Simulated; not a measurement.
# AlH2F: from a guess to a relaxed structure

Where does this trial cell of AlH2F go when cell and atoms are let free?

Computed with an electronic-structure code (DFT PBE, scalar-relativistic, plane waves, PAW, unless a step's input says otherwise).

**1. Starting point**

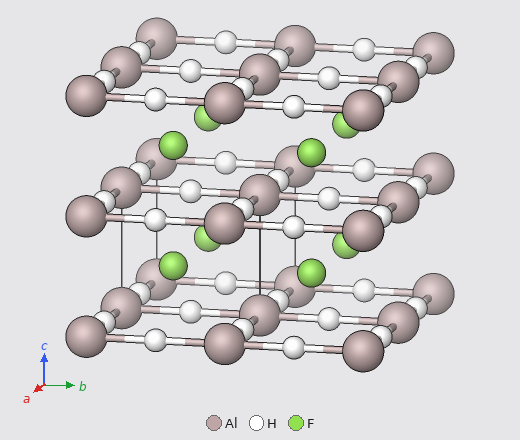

Start, viewed slightly off an axis; aluminium light grey, hydrogen white, fluorine green. 2×2×2 cells are drawn. Atoms on the faces are drawn again on the opposite ones.

Coordinates:

```cif
data_structure
_symmetry_space_group_name_H-M 'P 1'
_symmetry_Int_Tables_number 1
_cell_length_a 3.6084
_cell_length_b 3.6084
_cell_length_c 3.1109
_cell_angle_alpha 90.000
_cell_angle_beta 90.000
_cell_angle_gamma 90.000
_cell_volume 40.50
loop_
_atom_site_label
_atom_site_type_symbol
_atom_site_fract_x
_atom_site_fract_y
_atom_site_fract_z
_atom_site_occupancy
Al1 Al 0.00000 0.00000 0.00000 1
H1 H 0.50000 0.00000 0.00000 1
H2 H 0.00000 0.50000 0.00000 1
F1 F 0.50000 0.50000 0.50000 1
```

A structure generator made this guess: species swapped into a database cell of CaFeO2 (P4/mmm, No. 123), with F on the Ca sites, Al on the Fe sites and H on the O sites. The dimensions are guesses.

**2. Probe: one point on a coarse mesh**

Contents of input.yaml:

```yaml
crystal:
  lattice:
    - [3.60838017, 0.0, 0.0]
    - [0.0, 3.60838017, 0.0]
    - [0.0, 0.0, 3.11085875]
  atoms:
    - { symbol: Al, position: [0.0, 0.0, 0.0] }
    - { symbol: H, position: [0.5, 0.0, 0.0] }
    - { symbol: H, position: [0.0, 0.5, 0.0] }
    - { symbol: F, position: [0.5, 0.5, 0.5] }
basis:
  ecutwfc: 420
kpoints:
  mp_grid: { grid: [6, 6, 6] }
hamiltonian:
  xc: pbe
scf:
  occupations: { method: gaussian, width: 0.1 }
  lower_state_search: "off"
output:
  forces: true
  stress: true
  eigenvalues: true
```

Launch:

```sh
> dft run input.yaml --threads 1 --pin off --max-ram 2560MiB --backend cpu --events-out ev --progress --plain --runs-dir out
```

Standard output, cut to the lines that bear on the results:

```text
Warning: RAYON_NUM_THREADS=1 ignored (pool sized by the plan → 1); use --threads N
[...]
Pseudopotentials: kind: paw
Pseudopotential: Al, paw, valence charge 3, recommended cutoff 420 eV (normal), Al.paw
Pseudopotential: H, paw, valence charge 1, recommended cutoff 420 eV (normal), H.paw
Pseudopotential: F, paw, valence charge 7, recommended cutoff 420 eV (normal), F.paw
Functional definition: PBE
[...]
Crystal: 4 atoms, lattice volume = 40.505 Å³
Basis set: ecut = 420 eV, 771 PW (Γ), exchange–correlation on 50×50×48 points (8 copies of the dense FFT grid, shifted against one another)
Bands: 10, of which v1, the nominal top of the filled ones, is band 6 counted from 1 (5 counted from 0)
Symmetry: 16 space group operations
[...]
SCF converged after 6 iterations
Free energy (F): -1375.167383 eV
[...]
E sigma→0 (E₀):  -1375.164455 eV
Entropy (-TS):   -0.005857 eV (-1.464 meV/atom)
Fermi energy:    1.850415 eV
[...]
--- Forces (eV/Å), atoms counted from 1 ---
  atom   1  Al     0.00000000     0.00000000     0.00000000
  atom   2  H      0.00000000    -0.00000000     0.00000000
  atom   3  H     -0.00000000    -0.00000000     0.00000000
  atom   4  F      0.00000000    -0.00000000     0.00000000
[...]
--- Stress (GPa, compression-positive) ---
      -15.584492       0.000000       0.000000
        0.000000     -15.584492       0.000000
        0.000000       0.000000      12.402503
  P = ⅓ Tr σ = -6.2555 GPa (-62.555 kbar)
--- Band table (eV; the first three rows and the last of 40) ---
  k-point 0: bands = ["-18.3754", "-5.0381", "-0.0827", "-0.0827", "0.6840", "1.3335", "6.6875", "7.6253", "7.6253", "10.6415"]
[...]
```

It took 1.2 s on 1 thread of Intel Xeon Platinum 8259CL at 2.50GHz (Skylake/Cascade Lake), shared host; peak memory 0.34 GiB.

From the probe: pressure -6.3 GPa, largest force 0.00 eV/Å, gap on this mesh none (metal). A guess like this is first relaxed loosely on the coarse mesh.

**3. Spin check on a coarse mesh**

input.yaml, as its differences from that of step 2:

```diff
@@ -9,3 +9,3 @@
     - { symbol: H, position: [0.0, 0.5, 0.0] }
-    - { symbol: F, position: [0.5, 0.5, 0.5] }
+    - { symbol: F, position: [0.5, 0.5, 0.5], spin: 1.0 }
 basis:
@@ -23 +23,4 @@
   eigenvalues: true
+  populations: true
+magnetization:
+  spin_polarized: true
```

Launch:

```sh
> dft run input.yaml --threads 1 --pin off --max-ram 2560MiB --backend cpu --events-out ev --progress --plain --runs-dir out
```

Standard output, cut to the lines that bear on the results:

```text
[...]
SCF converged after 18 iterations
Magnetization: 0.0000 μB (6.0000 up, 6.0000 down)
Absolute magnetization: 0.0000 μB (∫|ρ↑−ρ↓|, with the PAW one-centre terms)
Spin contamination: 0.0000 ħ² per cell (⟨S²⟩ above its minimum at these occupations)
[...]
  P = ⅓ Tr σ = -6.2553 GPa (-62.553 kbar)
--- Band table (eV; the first three rows and the last of 80) ---
  k-point 0 ↑: bands = ["-18.3754", "-5.0381", "-0.0827", "-0.0827", "0.6839", "1.3336", "6.6875", "7.6253", "7.6253", "10.6414", "16.6866"]
[...]
--- Löwdin populations: 4 sites ---
  site symbol       q [e]    m [muB]
     0     Al      2.1159    -0.0000
     1      H      1.1259     0.0000
     2      H      1.1259     0.0000
     3      F      7.5280     0.0000
  spilling = 0.008695 (of n_electrons = 12.000000)
```

Run time: 4.3 s. Hardware: 1 thread of Intel Xeon Platinum 8259CL at 2.50GHz (Skylake/Cascade Lake), shared host; peak memory 0.35 GiB.

By site:

```tsv
atom	Löwdin electrons
Al1	2.12
H2	1.13
H3	1.13
F4	7.53
```

The same cell is solved with trial moments on F. The largest site moment that stays is 0.00 μB and the cell's total 0.00 μB. The workflow keeps spin only above 0.25 μB on a site, so the next run goes without spin.

[end of part 1 of 3]
